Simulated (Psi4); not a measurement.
# CH4Se (SMILES C[SeH]) at wB97M-V/def2-SVPD

What is the vertical electron affinity of CH4Se at wB97M-V/def2-SVPD? 

Program for the calculation: Psi4 1.11.

## Step 1: Starting point

The species is CH4Se (6 atoms), meant as a singlet with charge 0. As SMILES, `C[SeH]`. The coordinates come from a PBE0-D4/def2-TZVP relaxation.

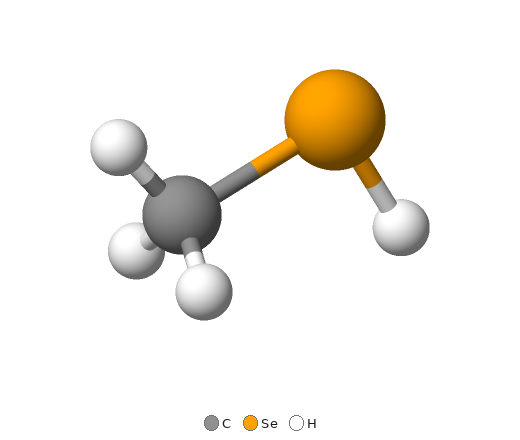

The structure, seen from a chosen angle (carbon grey, selenium orange, hydrogen white).

## Step 2: The energy at wB97M-V/def2-SVPD

Contents of calc.py:

```python
import psi4

psi4.set_memory('1600 MB')
psi4.set_num_threads(1)
psi4.core.set_output_file('run.log', False)

molecule = psi4.geometry("""
0 1
C     -0.25397919    -0.66801819    -0.74417415
Se     1.61439303     0.48528167     2.21230237
H     -2.26370292    -0.78083483    -0.33032413
H      0.46090420    -2.55113027    -1.16633896
H      0.09694295     0.56767373    -2.34836266
H      0.34544194     2.94721686     2.37689752
units bohr
symmetry c1
""")

psi4.set_options({
    'puream': True,
    'e_convergence': 1e-09,
    'd_convergence': 1e-08,
    'scf_type': 'pk',
    'dft_radial_points': 99,
    'dft_spherical_points': 590,
})

e_tot, wfn = psi4.energy("wb97m-v/def2-SVPD", return_wfn=True)
print('E =', round(e_tot, 9))
```

The run is started by

```bash
python calc.py
```

run.log:

```text
[...]
  Running in c1 symmetry.
[...]
  Nuclear repulsion =  100.472744672815082
[...]
  Multiplicity = 1
[...]
  Nalpha       = 22
  Nbeta        = 22
[...]
    Number of basis functions: 93
[...]
   @RKS iter   1: -2440.94417215165140   -2.20784e+00   1.96707e-02 ADIIS/DIIS
[...]
   @RKS iter  11: -2441.57004638578337   -3.63798e-12   5.52495e-09 DIIS
[...]
    Orbital Energies [Eh]
    ---------------------
    Doubly Occupied:
       1A   -454.472422     2A    -58.349266     3A    -52.294286
       4A    -52.293243     5A    -52.290962     6A    -10.386783
       7A     -8.004173     8A     -5.911744     9A     -5.907614
      10A     -5.898347    11A     -2.233950    12A     -2.233076
      13A     -2.225444    14A     -2.222233    15A     -2.220950
      16A     -0.876763    17A     -0.750291    18A     -0.543362
      19A     -0.532437    20A     -0.473044    21A     -0.419670
      22A     -0.320831
[...]
  @RKS Final Energy: -2441.57004638578337
   => Energetics <=
    Nuclear Repulsion Energy =            100.4727446728150824
    One-Electron Energy =               -3596.6740759153781255
    Two-Electron Energy =                1128.6766610971255886
    DFT Exchange-Correlation Energy =     -74.2270192269115370
    Empirical Dispersion Energy =           0.0000000000000000
    VV10 Nonlocal Energy =                  0.1816429865657468
    Total Energy =                      -2441.5700463857829163
[...]
 Multipole Moments:
 ------------------------------------------------------------------------------------
     Multipole            Electronic (a.u.)      Nuclear  (a.u.)        Total (a.u.)
 ------------------------------------------------------------------------------------
 L = 1.  Multiply by 2.5417464519 to convert [e a0] to [Debye]
 Dipole X            :          4.7723656           -5.1333373           -0.3609717
 Dipole Y            :          1.5199514           -1.5188120            0.0011394
 Dipole Z            :          6.5971171           -7.0183588           -0.4212417
 Magnitude           :                                                    0.5547490
[...]
```

On the terminal:

```text
E = -2441.570046386
```

Wall time 2.3 min (1 thread of Intel Xeon Platinum 8259CL at 2.50GHz (Skylake/Cascade Lake), shared host); peak memory 0.95 GiB.

## Step 3: The doublet anion, same level

Contents of ch4se.json:

```json
{
 "schema_name": "qcschema_input",
 "schema_version": 1,
 "molecule": {
  "schema_name": "qcschema_molecule",
  "schema_version": 2,
  "symbols": ["C", "Se", "H", "H", "H", "H"],
  "geometry": [-0.25397919, -0.66801819, -0.74417415, 1.61439303, 0.48528167, 2.21230237, -2.26370292, -0.78083483, -0.33032413, 0.4609042, -2.55113027, -1.16633896, 0.09694295, 0.56767373, -2.34836266, 0.34544194, 2.94721686, 2.37689752],
  "molecular_charge": -1,
  "molecular_multiplicity": 2,
  "fix_symmetry": "c1",
  "fix_com": true,
  "fix_orientation": true
 },
 "driver": "energy",
 "model": {
  "method": "wb97m-v",
  "basis": "def2-SVPD"
 },
 "keywords": {
  "reference": "uks",
  "puream": true,
  "e_convergence": 1e-09,
  "d_convergence": 1e-08,
  "scf_type": "pk",
  "dft_radial_points": 99,
  "dft_spherical_points": 590,
  "maxiter": 200
 }
}
```

The run is started by

```bash
psi4 --qcschema ch4se.json -n 1 --memory 1600MB
```

stdout:

```text
[...]
  Running in c1 symmetry.
[...]
  Nuclear repulsion =  100.472744672815082
[...]
  Multiplicity = 2
[...]
  Nalpha       = 23
  Nbeta        = 22
[...]
    Number of basis functions: 93
[...]
   @UKS iter   1: -2440.59755687135066   -1.86122e+00   2.09486e-02 ADIIS/DIIS
[...]
   @UKS iter  22: -2441.51633387076527   -5.91172e-12   6.17439e-09 DIIS
[...]
   @S^2 Observed:                7.510166953E-01
[...]
    Orbital Energies [Eh]
    ---------------------
    Alpha Occupied:
       1A   -454.289738     2A    -58.165862     3A    -52.110714
       4A    -52.109942     5A    -52.107954     6A    -10.198062
       7A     -7.820881     8A     -5.727150     9A     -5.724542
      10A     -5.716210    11A     -2.049952    12A     -2.048622
      13A     -2.041923    14A     -2.039954    15A     -2.038680
      16A     -0.696235    17A     -0.571669    18A     -0.364965
      19A     -0.354670    20A     -0.295072    21A     -0.243130
      22A     -0.143724    23A      0.054392
    Alpha Virtual:
      24A      0.188144    25A      0.199342    26A      0.210831
[...]
  @UKS Final Energy: -2441.51633387076527
   => Energetics <=
    Nuclear Repulsion Energy =            100.4727446728150824
    One-Electron Energy =               -3604.6430023972516210
    Two-Electron Energy =                1136.7411602042486720
    DFT Exchange-Correlation Energy =     -74.2705735310157138
    Empirical Dispersion Energy =           0.0000000000000000
    VV10 Nonlocal Energy =                  0.1833371804379039
    Total Energy =                      -2441.5163338707652656
[...]
 Multipole Moments:
 ------------------------------------------------------------------------------------
     Multipole            Electronic (a.u.)      Nuclear  (a.u.)        Total (a.u.)
 ------------------------------------------------------------------------------------
 L = 1.  Multiply by 2.5417464519 to convert [e a0] to [Debye]
 Dipole X            :        -53.2340245           52.0050740           -1.2289505
 Dipole Y            :        -12.8425973           12.6743931           -0.1682041
 Dipole Z            :        -70.8346472           69.2851075           -1.5495398
 Magnitude           :                                                    1.9848641
[...]
```

The result, in JSON:

```text
{
 "driver": "energy",
 "model": {
  "method": "wb97m-v",
  "basis": "def2-SVPD"
 },
 "success": true,
 "return_result": -2441.5163338707653,
 "properties": {
  "calcinfo_nbasis": 93,
  "calcinfo_nmo": 93,
  "calcinfo_nalpha": 23,
  "calcinfo_nbeta": 22,
  "calcinfo_natom": 6,
  "nuclear_repulsion_energy": 100.47274467281508,
  "return_energy": -2441.5163338707653,
  "scf_one_electron_energy": -3604.6430023972516,
  "scf_two_electron_energy": 1136.7411602042487,
  "scf_vv10_energy": 0.18333718043790392,
  "scf_xc_energy": -74.27057353101571,
  "scf_dipole_moment": [-1.2289504963082578, -0.1682041271735475, -1.5495397664086425],
  "scf_total_energy": -2441.5163338707653,
  "scf_iterations": 22
 }
}
```

Wall time 5 min (1 thread of Intel Xeon Platinum 8259CL at 2.50GHz (Skylake/Cascade Lake), shared host); peak memory 0.95 GiB.

## Step 4: Outcome

Level: wB97M-V/def2-SVPD.

| quantity | value |
| --- | --- |
| singlet CH4Se: total energy | -2441.57005 Eh |
| singlet CH4Se: dipole moment | 1.41 D |
| singlet CH4Se: HOMO energy | -8.73 eV |
| singlet CH4Se: LUMO energy | 1.10 eV |
| singlet CH4Se: HOMO–LUMO gap | 9.83 eV |
| doublet anion: total energy | -2441.51633 Eh |
| doublet anion: HOMO energy (highest over α and β) | 1.48 eV |
| doublet anion: LUMO energy (lowest over α and β) | 5.12 eV |
| doublet anion: ⟨S²⟩ | 0.751 |
| vertical electron affinity (to the doublet anion) | -1.462 eV |

**Reading.** The anion lies 1.46 eV (141 kJ/mol) above the neutral: the electron isn't bound at this level, and such a value depends on the basis. The HOMO (doublet anion) lies at positive energy, 1.48 eV; only total energies tell whether the electron is bound.
